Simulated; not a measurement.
# One shape, several levels: singlet SO

We compute a comparison of 6 runs (BHLYP/STO-3G, HSE06/STO-3G, SVWN5/STO-3G, wB97M-V/STO-3G, MP2/STO-3G, FCI/STO-3G) of singlet SO. 

The results are computed with an electronic-structure code.

47 further runs of the same task are left out: 7 that didn't finish, 40 set aside as unsound or not needed.

## Step 1: The system as given

SO: 2 atoms, total charge 0, spin state singlet. SMILES of the parent species: `O=S`. The bond length is the one measured for the parent species. That shape belongs to the parent species and isn't relaxed for this state.

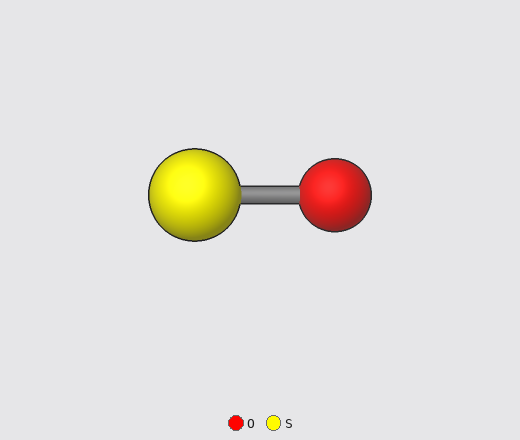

Viewed from a chosen angle; oxygen red, sulfur yellow.

## Step 2: The energy at BHLYP/STO-3G (run 1)

The input, in.yaml:

```yaml
crystal:
  periodic: [false, false, false]
  atoms:
    - {symbol: O, position_ang: [0.000000, 0.000000, 0.000000]}
    - {symbol: S, position_ang: [0.000000, 0.000000, 1.481087]}
basis:
  gaussian: {orbitals: STO-3G}
hamiltonian: {xc: {name: BHLYP}}
accuracy: high
```

On the command line:

```sh
$ dft run in.yaml --threads 1 --pin off --max-ram 2610MiB --events-out events.jsonl --progress --plain --runs-dir runs
```

Output:

```text
Warning: RAYON_NUM_THREADS=1 ignored (pool sized by the plan → 1); use --threads N
Functional definition: BHLYP
  name "BHLYP"
  parameter a = 0.5
  exchange = (1 - a)*b88_x + a*exact_x
  correlation = lyp_c
224 factors; integrals over basis functions are off by at most 1.8e-8 eV
mean field evaluation 1: about -12727.9623 eV, gradient 2.0e1 eV
mean field evaluation 2: about -12725.8333 eV, gradient 3.4e1 eV
mean field evaluation 4: about -12729.5811 eV, gradient 5.0e-1 eV
mean field evaluation 8: about -12729.6021 eV, gradient 1.8e-3 eV
mean field evaluation 16: about -12729.6021 eV, gradient 4.0e-9 eV
mean field -12729.60210405 eV, -467.8042488897 hartree, gradient 4.0e-9 eV, S^2 0.000000; 0 other end points of the search recorded, 0 dependent functions left out
reference -12729.60211563 eV, -467.8042493151 hartree; 12, 12 occupied and 2, 2 virtual orbitals, 224 factors
Total energy: -12729.60211563 eV, -467.8042493151 hartree
```

Wall time 0.18 s (1 thread of AMD EPYC 9R45 (Zen 5), shared host).

## Step 3: The energy at HSE06/STO-3G (run 2)

The input, run.yaml:

```yaml
crystal:
  periodic: [false, false, false]
  atoms:
    - symbol: O
      position_ang: [0.000000, 0.000000, 0.000000]
    - symbol: S
      position_ang: [0.000000, 0.000000, 1.481087]
basis:
  gaussian:
    orbitals: STO-3G
total_charge: 0
hamiltonian:
  xc: {name: HSE06}
accuracy: high
```

On the command line:

```sh
$ dft run run.yaml --threads 1 --pin off --max-ram 2610MiB --events-out events.jsonl --progress --plain --runs-dir runs
```

Output:

```text
Warning: RAYON_NUM_THREADS=1 ignored (pool sized by the plan → 1); use --threads N
Functional definition: HSE06
  name "HSE06"
  parameter a = 0.25
  parameter omega = 0.11/bohr
  exchange = pbe_x - a*pbe_x_sr(omega) + a*exact_x_sr(omega)
  correlation = pbe_c
224 factors; integrals over basis functions are off by at most 1.8e-8 eV
41 factors; integrals over basis functions are off by at most 1.4e-9 eV
mean field evaluation 1: about -12722.9939 eV, gradient 2.1e1 eV
mean field evaluation 2: about -12715.5821 eV, gradient 4.9e1 eV
mean field evaluation 4: about -12724.6546 eV, gradient 9.1e-2 eV
mean field evaluation 8: about -12724.6600 eV, gradient 3.0e-3 eV
mean field evaluation 16: about -12724.6600 eV, gradient 2.0e-9 eV
mean field -12724.65999534 eV, -467.6226297445 hartree, gradient 2.0e-9 eV, S^2 0.000000; 1 other end points of the search recorded, 0 dependent functions left out
reference -12724.65999625 eV, -467.6226297780 hartree; 12, 12 occupied and 2, 2 virtual orbitals, 224 factors
Total energy: -12724.65999625 eV, -467.6226297780 hartree
```

Run time: 0.32 s. Hardware: 1 thread of AMD EPYC 9R45 (Zen 5), shared host.

Runs 3 to 5 aren't shown in full; the table further down has their settings and results.

## Step 4: A single-point energy at FCI/STO-3G (run 6)

The input, molecule.yaml:

```yaml
crystal:
  periodic: [false, false, false]
  atoms:
    - {symbol: O, position_ang: [0.000000, 0.000000, 0.000000]}
    - {symbol: S, position_ang: [0.000000, 0.000000, 1.481087]}
basis:
  gaussian: {orbitals: STO-3G}
correlation: {method: fci, frozen_orbitals: {O: 1, S: 5}}
accuracy: high
```

On the command line:

```sh
$ dft run molecule.yaml --threads 1 --pin off --max-ram 2610MiB --events-out events.jsonl --progress --plain --runs-dir runs
```

Output:

```text
Warning: RAYON_NUM_THREADS=1 ignored (pool sized by the plan → 1); use --threads N
Functional definition: HF
  name "HF"
  exchange = exact_x
  correlation = 0
224 factors; integrals over basis functions are off by at most 1.8e-8 eV
mean field evaluation 1: about -12703.2630 eV, gradient 1.7e1 eV
mean field evaluation 2: about -12703.3106 eV, gradient 1.7e1 eV
mean field evaluation 4: about -12704.5770 eV, gradient 1.7e0 eV
mean field evaluation 8: about -12704.6042 eV, gradient 9.6e-3 eV
mean field evaluation 16: about -12704.6042 eV, gradient 3.6e-2 eV
mean field -12704.60421802 eV, -466.8855935220 hartree, gradient 3.1e-8 eV, S^2 0.000000; 2 other end points of the search recorded, 0 dependent functions left out; unrestricted orbitals would lower it
mean field evaluation 32: about -12706.0555 eV, gradient 1.0e0 eV
unrestricted determinant -12706.12882261 eV, -466.9416217074 hartree, S^2 1.0034
6 core orbitals not correlated: weight in the atoms' cores, before any rotation towards them, 1.000 or more for the frozen orbitals, at most 0.000 for the correlated occupied ones
reference -12704.60421802 eV, -466.8855935220 hartree; 6, 6 occupied and 2, 2 virtual orbitals, 224 factors
state -12708.09325711 eV, -467.0138133438 hartree
Total energy: -12708.09325711 eV, -467.0138133438 hartree
```

It took 0.06 s on 1 thread of AMD EPYC 9R45 (Zen 5), shared host.

## Step 5: All runs side by side

```tsv
run	level	frozen core orbitals	energy (Eh)	wall time
1	BHLYP/STO-3G	–	-467.804249	0.18 s
2	HSE06/STO-3G	–	-467.622630	0.32 s
3	SVWN5/STO-3G	–	-465.884716	0.16 s
4	wB97M-V/STO-3G	–	-467.877233	2 s
5	MP2/STO-3G	6	-466.989038	0.06 s
6	FCI/STO-3G	6	-467.013813	0.06 s
```

## Step 6: Outcome

| quantity | value |
| --- | --- |
| run 6: total energy | -467.01381 Eh |
| run 6: correlation energy (6 core orbitals frozen) | -128.2 mEh |

**Reading.** Against full CI in this basis: MP2 +24.8 mEh. Totals of different functionals can't be ranked against each other. In run 5 the log says that unrestricted orbitals would lower the reference, so the values rest on an unstable closed-shell determinant (other closed-shell runs at this shape may share the fault). In runs 1, 2, 3, 4, 5, 6 the basis is minimal, so the values are rough. All runs together took 2.8 s, the longest 2 s.
